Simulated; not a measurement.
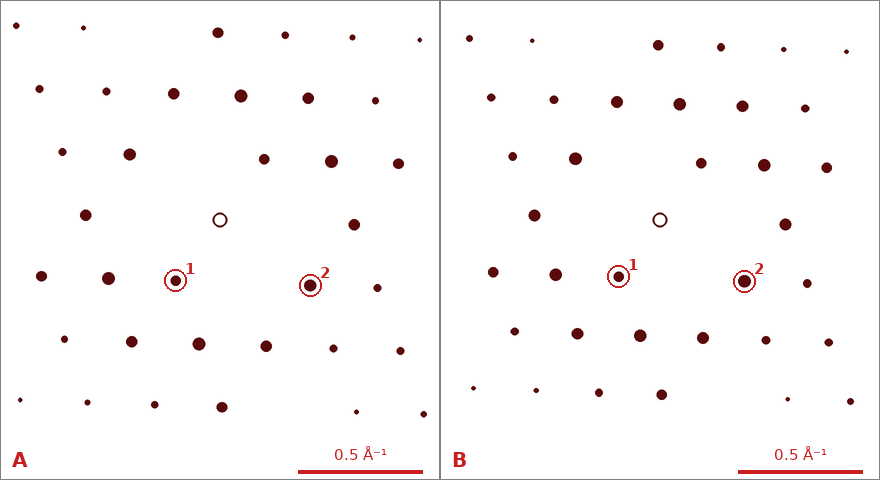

Kinematic electron diffraction patterns (300 kV, B = 0.5 Å², same scale) along [111] of the run's own cell, for the start and the end of one relaxation of TiCO3 with the program, DFT, PAW plane waves, lda. k mesh 6×6×6. The start is a generated model structure, and the relaxation ends in the nearest stationary point of its symmetry, not necessarily the ground state. Spot 1 is -1 0 1 and spot 2 is 1 -2 1 in both.

Start structure:

```
Ti C O
1.0
     4.41284    0.00000    0.00000
    -2.20642    3.82163    0.00000
     0.00000   -2.54775    4.24089
Ti C O
2 2 6
Direct
  0.00000 0.00000 0.00000
  0.50000 0.00000 0.50000
  0.25000 0.50000 0.75000
  0.75000 0.50000 0.25000
  0.53870 0.50000 0.75000
  0.25000 0.78870 0.75000
  0.96130 0.21130 0.75000
  0.46130 0.50000 0.25000
  0.75000 0.21130 0.25000
  0.03870 0.78870 0.25000
```

Which pattern belongs to the start structure, and which to the relaxed one?

Answer. A is the start: its cell gives d(1) = 3.276 Å, d(2) = 2.206 Å and an angle of 90.0°. B is the relaxed structure, with d(1) = 3.505 Å (+7.0 %), d(2) = 2.360 Å (+7.0 %) and 90.0°.

What did the relaxation do to the structure and the energy?

Answer. The volume changed by +22.5 % to 8.76 Å³ an atom; with the mean shift removed, the atoms moved by up to 0.06 Å relative to the cell; the space group stayed R-3c (No. 167); the free energy fell by 270 meV an atom. Relaxed cell: a = 4.721 Å, b = 4.721 Å, c = 5.296 Å, α = 116.47°, β = 90.00°, γ = 120.00°.

Time and hardware: the run behind this (10 atoms in its input) needed 3 min on 2 threads of Arm Neoverse N1, with a peak memory of 0.51 GiB. Command: `dft run input.yaml --threads 2 --pin off --max-ram 2560MiB --backend cpu --events-out ev --progress --plain --runs-dir out`. The host was shared, and the program was a development build.
